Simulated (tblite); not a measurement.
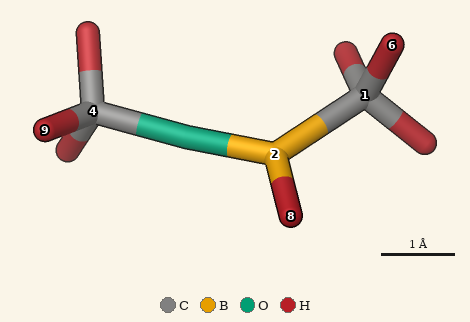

Fig. 1: The structure as given in the input (stick view, seen at a tilt; atoms are numbered from 1 in the order of the input). Bond lengths as drawn: B–C 1.60 Å, B–H 1.19 Å, B–O 1.30 Å, C–H 1.09 to 1.10 Å and C–O 1.37 Å.

# Saddle-point search, with input and output: C2H7BO

- system: C2H7BO, SMILES CBOC
- method: GFN2-xTB saddle search (eigenvector following) and harmonic vibrations, gas phase (tblite 0.8.0)

## Input
```
{"job": {"xc": "GFN2-xTB", "basis": "xTB", "kind": "saddle"}, "charge": 0, "multiplicity": 1}
C     -1.790955     0.378604    -0.079909
B     -0.601712    -0.691695    -0.002370
O      0.633528    -0.313701     0.133397
C      1.952447     0.062635     0.091313
H     -2.628540     0.094305     0.551203
H     -2.170815     0.429467    -1.098842
H     -1.478235     1.380943     0.201749
H     -0.870169    -1.853165    -0.056011
H      2.574717    -0.714454    -0.375436
H      2.313277     0.230699     1.111399
H      2.066457     0.996363    -0.476493
```

The first line tells a small driver script what to run in tblite; the rest is the geometry in Å.

Launched with:
```bash
OMP_NUM_THREADS=1 python <driver script> task.json out
```

## What the program printed
```
step      E/eV     max force
  0    -358.07352   0.0411
  1    -358.07471   0.1475
  2    -358.07475   0.0193
  3    -358.07564   0.0450
  4    -358.07519   0.0156
  5    -358.07565   0.0153
  6    -358.07617   0.0297
  7    -358.07641   0.0514
  8    -358.07637   0.0540
  9    -358.07637   0.0862
 10    -358.07661   0.0171
 11    -358.07661   0.0378
 12    -358.07666   0.0091
 13    -358.07666   0.0307
 14    -358.07668   0.0054
 15    -358.07670   0.0097
 16    -358.07671   0.0054
 17    -358.07672   0.0024
lowest wavenumbers (cm-1): -355.5 42.4 78.9 122.9 309.6 615.1
```

## Trajectory as extended XYZ (Å, eV, eV/Å), 12 frames, from step=0 to step=17
```
11
Properties=species:S:1:pos:R:3:forces:R:3 step=0 energy=-358.07352
C    -1.7910    0.3786   -0.0799   -0.0120  -0.0020  -0.0010
B    -0.6017   -0.6917   -0.0024    0.0150   0.0150   0.0000
O     0.6335   -0.3137    0.1334   -0.0190  -0.0200  -0.0050
C     1.9524    0.0626    0.0913    0.0090   0.0070   0.0000
H    -2.6285    0.0943    0.5512   -0.0150   0.0120   0.0020
H    -2.1708    0.4295   -1.0988   -0.0220   0.0030   0.0030
H    -1.4782    1.3809    0.2017   -0.0060  -0.0060  -0.0030
H    -0.8702   -1.8532   -0.0560    0.0410   0.0020  -0.0020
H     2.5747   -0.7145   -0.3754   -0.0170  -0.0070   0.0040
H     2.3133    0.2307    1.1114    0.0010  -0.0030   0.0000
H     2.0665    0.9964   -0.4765    0.0240  -0.0010   0.0010
11
Properties=species:S:1:pos:R:3:forces:R:3 step=1 energy=-358.07471
C    -1.7944    0.3800   -0.0870   -0.0980   0.0350  -0.0240
B    -0.6000   -0.6865   -0.0225   -0.0010   0.0040  -0.0020
O     0.6369   -0.3159    0.1105    0.0110   0.0000  -0.0020
C     1.9563    0.0627    0.1025    0.0040   0.0130   0.0080
H    -2.5871    0.1303    0.6202    0.0890   0.0500  -0.0900
H    -2.2496    0.3707   -1.0806    0.0450   0.0120   0.1400
H    -1.4654    1.3990    0.1172   -0.0510  -0.0930  -0.0240
H    -0.8648   -1.8485   -0.0825    0.0160   0.0010  -0.0020
H     2.5819   -0.6993   -0.3844   -0.0090   0.0070   0.0090
H     2.3027    0.1898    1.1345   -0.0090  -0.0040  -0.0280
H     2.0836    1.0177   -0.4278    0.0030  -0.0250   0.0150
11
Properties=species:S:1:pos:R:3:forces:R:3 step=3 energy=-358.07564
C    -1.7951    0.3811   -0.0742   -0.0350  -0.0080  -0.0090
B    -0.5996   -0.6867   -0.0415   -0.0070  -0.0020  -0.0010
O     0.6389   -0.3231    0.0940    0.0120  -0.0030  -0.0020
C     1.9568    0.0608    0.1015   -0.0030  -0.0060   0.0040
H    -2.5846    0.1147    0.6264    0.0340   0.0140  -0.0260
H    -2.2534    0.3997   -1.0628    0.0140  -0.0010   0.0420
H    -1.4677    1.3921    0.1557   -0.0080  -0.0080  -0.0060
H    -0.8630   -1.8475   -0.1297    0.0040   0.0070  -0.0020
H     2.6009   -0.7277   -0.3149   -0.0110   0.0050   0.0050
H     2.2711    0.2587    1.1319   -0.0030  -0.0020  -0.0070
H     2.0957    0.9779   -0.4864    0.0040   0.0040   0.0000
11
Properties=species:S:1:pos:R:3:forces:R:3 step=4 energy=-358.07519
C    -1.7950    0.3805   -0.0744    0.0090  -0.0040   0.0000
B    -0.6002   -0.6873   -0.0301    0.0010   0.0020  -0.0010
O     0.6383   -0.3221    0.1029    0.0000  -0.0020  -0.0020
C     1.9561    0.0611    0.0972    0.0040   0.0000   0.0010
H    -2.6016    0.1042    0.5994   -0.0080  -0.0030   0.0130
H    -2.2255    0.4156   -1.0732   -0.0100  -0.0030  -0.0110
H    -1.4746    1.3875    0.1790    0.0050   0.0090   0.0000
H    -0.8631   -1.8486   -0.1078    0.0020   0.0010  -0.0030
H     2.5948   -0.7279   -0.3260   -0.0050   0.0050   0.0040
H     2.2808    0.2580    1.1245   -0.0020  -0.0010  -0.0050
H     2.0900    0.9789   -0.4915    0.0030  -0.0030   0.0040
11
Properties=species:S:1:pos:R:3:forces:R:3 step=6 energy=-358.07617
C    -1.7954    0.3814   -0.0750   -0.0210   0.0020  -0.0040
B    -0.5989   -0.6852   -0.0538   -0.0020  -0.0010  -0.0010
O     0.6397   -0.3230    0.0838    0.0030   0.0000  -0.0010
C     1.9573    0.0604    0.1065   -0.0010  -0.0010   0.0020
H    -2.5613    0.1284    0.6556    0.0210   0.0100  -0.0170
H    -2.2850    0.3788   -1.0480    0.0100   0.0010   0.0280
H    -1.4633    1.3974    0.1248   -0.0080  -0.0130  -0.0050
H    -0.8617   -1.8451   -0.1522    0.0010   0.0020  -0.0010
H     2.6047   -0.7271   -0.3060   -0.0020   0.0010   0.0020
H     2.2609    0.2544    1.1408   -0.0010  -0.0010  -0.0020
H     2.1032    0.9798   -0.4764    0.0000   0.0000   0.0010
11
Properties=species:S:1:pos:R:3:forces:R:3 step=7 energy=-358.07641
C    -1.7954    0.3818   -0.0714   -0.0370  -0.0030  -0.0070
B    -0.5981   -0.6844   -0.0735   -0.0070  -0.0040  -0.0010
O     0.6406   -0.3247    0.0684    0.0130  -0.0010  -0.0010
C     1.9576    0.0594    0.1118    0.0040  -0.0030   0.0060
H    -2.5352    0.1376    0.6896    0.0350   0.0140  -0.0350
H    -2.3197    0.3657   -1.0266    0.0220   0.0030   0.0460
H    -1.4576    1.4005    0.1046   -0.0120  -0.0170  -0.0050
H    -0.8608   -1.8426   -0.1937    0.0020   0.0080   0.0000
H     2.6149   -0.7351   -0.2726   -0.0160   0.0160   0.0080
H     2.2396    0.2739    1.1489   -0.0040  -0.0040  -0.0210
H     2.1141    0.9679   -0.4855    0.0010  -0.0090   0.0080
11
Properties=species:S:1:pos:R:3:forces:R:3 step=9 energy=-358.07637
C    -1.7953    0.3819   -0.0659   -0.0640   0.0040  -0.0050
B    -0.5968   -0.6825   -0.0996   -0.0050  -0.0040   0.0000
O     0.6416   -0.3260    0.0509    0.0030   0.0000  -0.0010
C     1.9576    0.0581    0.1186   -0.0080  -0.0020  -0.0030
H    -2.5017    0.1439    0.7299    0.0530   0.0240  -0.0630
H    -2.3605    0.3533   -0.9981    0.0420   0.0070   0.0750
H    -1.4525    1.4034    0.0858   -0.0240  -0.0360  -0.0060
H    -0.8591   -1.8370   -0.2507    0.0030   0.0060   0.0020
H     2.6237   -0.7478   -0.2221    0.0020  -0.0060  -0.0020
H     2.2123    0.3068    1.1543   -0.0010   0.0010   0.0060
H     2.1306    0.9458   -0.5032    0.0000   0.0060  -0.0020
11
Properties=species:S:1:pos:R:3:forces:R:3 step=10 energy=-358.07661
C    -1.7956    0.3816   -0.0637    0.0100  -0.0010  -0.0040
B    -0.5971   -0.6827   -0.0988   -0.0050   0.0010   0.0000
O     0.6418   -0.3257    0.0445    0.0170   0.0010   0.0010
C     1.9576    0.0581    0.1167    0.0000  -0.0010   0.0030
H    -2.5052    0.1404    0.7242   -0.0050  -0.0040   0.0090
H    -2.3535    0.3589   -0.9971   -0.0070  -0.0010  -0.0100
H    -1.4554    1.4015    0.0950    0.0030   0.0050   0.0020
H    -0.8592   -1.8370   -0.2481   -0.0020  -0.0020   0.0000
H     2.6257   -0.7501   -0.2166   -0.0100   0.0080   0.0030
H     2.2072    0.3122    1.1530   -0.0020  -0.0020  -0.0110
H     2.1337    0.9428   -0.5091    0.0000  -0.0040   0.0050
11
Properties=species:S:1:pos:R:3:forces:R:3 step=12 energy=-358.07666
C    -1.7954    0.3819   -0.0688    0.0020  -0.0020   0.0000
B    -0.5970   -0.6824   -0.0972    0.0000   0.0000   0.0000
O     0.6415   -0.3247    0.0493   -0.0010   0.0000   0.0000
C     1.9575    0.0582    0.1189   -0.0050  -0.0020  -0.0010
H    -2.4971    0.1516    0.7298   -0.0020  -0.0010   0.0030
H    -2.3628    0.3455   -0.9961   -0.0020  -0.0010  -0.0040
H    -1.4543    1.4040    0.0727    0.0020   0.0050   0.0000
H    -0.8590   -1.8376   -0.2410    0.0000  -0.0010   0.0000
H     2.6222   -0.7424   -0.2364    0.0050  -0.0070  -0.0030
H     2.2150    0.2898    1.1577    0.0010   0.0010   0.0090
H     2.1294    0.9560   -0.4888    0.0000   0.0070  -0.0050
11
Properties=species:S:1:pos:R:3:forces:R:3 step=13 energy=-358.07666
C    -1.7954    0.3823   -0.0748    0.0010   0.0020   0.0000
B    -0.5972   -0.6827   -0.0896   -0.0020   0.0000   0.0000
O     0.6409   -0.3240    0.0581    0.0070  -0.0010   0.0000
C     1.9574    0.0586    0.1196    0.0150   0.0040   0.0040
H    -2.4963    0.1629    0.7276    0.0010   0.0000  -0.0020
H    -2.3636    0.3332   -1.0014    0.0010   0.0000   0.0020
H    -1.4539    1.4065    0.0525   -0.0010  -0.0050  -0.0010
H    -0.8593   -1.8394   -0.2219    0.0000   0.0020   0.0000
H     2.6178   -0.7317   -0.2689   -0.0170   0.0230   0.0110
H     2.2291    0.2589    1.1626   -0.0040  -0.0050  -0.0300
H     2.1204    0.9754   -0.4639    0.0000  -0.0220   0.0150
11
Properties=species:S:1:pos:R:3:forces:R:3 step=15 energy=-358.07670
C    -1.7954    0.3822   -0.0743    0.0030  -0.0020   0.0000
B    -0.5972   -0.6827   -0.0895   -0.0010   0.0000   0.0000
O     0.6410   -0.3239    0.0576    0.0030   0.0000   0.0000
C     1.9574    0.0586    0.1193    0.0040   0.0000   0.0010
H    -2.4977    0.1613    0.7263   -0.0020  -0.0010   0.0030
H    -2.3620    0.3353   -1.0017   -0.0020  -0.0010  -0.0040
H    -1.4541    1.4059    0.0557    0.0020   0.0030   0.0000
H    -0.8593   -1.8393   -0.2221    0.0000   0.0010   0.0000
H     2.6177   -0.7321   -0.2666   -0.0060   0.0070   0.0030
H     2.2285    0.2614    1.1612   -0.0010  -0.0010  -0.0090
H     2.1212    0.9734   -0.4660    0.0000  -0.0060   0.0040
11
Properties=species:S:1:pos:R:3:forces:R:3 step=17 energy=-358.07672
C    -1.7954    0.3823   -0.0786    0.0000   0.0000   0.0000
B    -0.5974   -0.6827   -0.0840    0.0000   0.0000   0.0000
O     0.6406   -0.3229    0.0632    0.0010   0.0000   0.0000
C     1.9574    0.0590    0.1198    0.0010   0.0000   0.0000
H    -2.4975    0.1691    0.7245    0.0000   0.0000   0.0000
H    -2.3625    0.3265   -1.0054    0.0000   0.0000   0.0000
H    -1.4540    1.4072    0.0416    0.0000   0.0000   0.0000
H    -0.8594   -1.8402   -0.2080    0.0000   0.0000   0.0000
H     2.6134   -0.7233   -0.2889   -0.0010   0.0020   0.0010
H     2.2386    0.2391    1.1630    0.0000   0.0000  -0.0020
H     2.1162    0.9860   -0.4473    0.0000  -0.0020   0.0010
```

## Summary

- outcome: converged
- total energy: −358.0767 eV
- point group: C1
- hardware: 1 CPU thread, shared host
- wall time: 0.93 s
- peak memory: 0.19 GiB

Hardware: one thread of Arm Neoverse V2. The machine was shared with other jobs.
